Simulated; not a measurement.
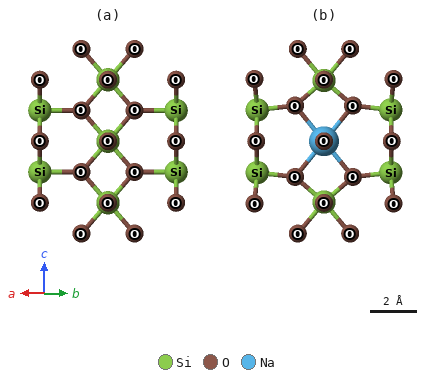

Left: perfect SiO2. Right: the same region with one point defect, after relaxing the atoms in a supercell of 72 sites. Style: ball-and-stick. Shown: the atoms within 4.6 Å of one point, in a slice 4.2 Å thick across the line of sight, along [110].

Theory: DFT, HSE06, PAW, plane waves. Set-up: plane-wave cutoff 420 eV; k-point mesh 1 × 1 × 1; mesh shifted by (0.25, 0.25, 0.25); no spin polarisation. Fermi-Dirac smearing of 0.01 eV. A uniform background neutralises the charged cell. The axes drawn are those of the host's conventional cell.

### What kind of defect was made?

A silicon atom is replaced by sodium.

The charge state of the cell is −3.

### How does the lattice respond?

In the host the Si atom has 6 O at 1.77 to 1.81 Å; the Na atom ends with 6 O at 2.00 Å. Of the host's atoms, an oxygen atom moves furthest from its site, by 0.24 Å.

Limits of the set-up: the periodic images lie only 8.0 Å apart, so the values are limited by the cell's size; the cell is charged, on a uniform background, and energies carry no finite-size correction.

Run time: the HSE06 relaxation behind this (72 atoms in its input) needed 12 s of wall time on one NVIDIA GB200 GPU, with 8 threads of Arm Neoverse V2. The machine was shared, and the program was a development build.
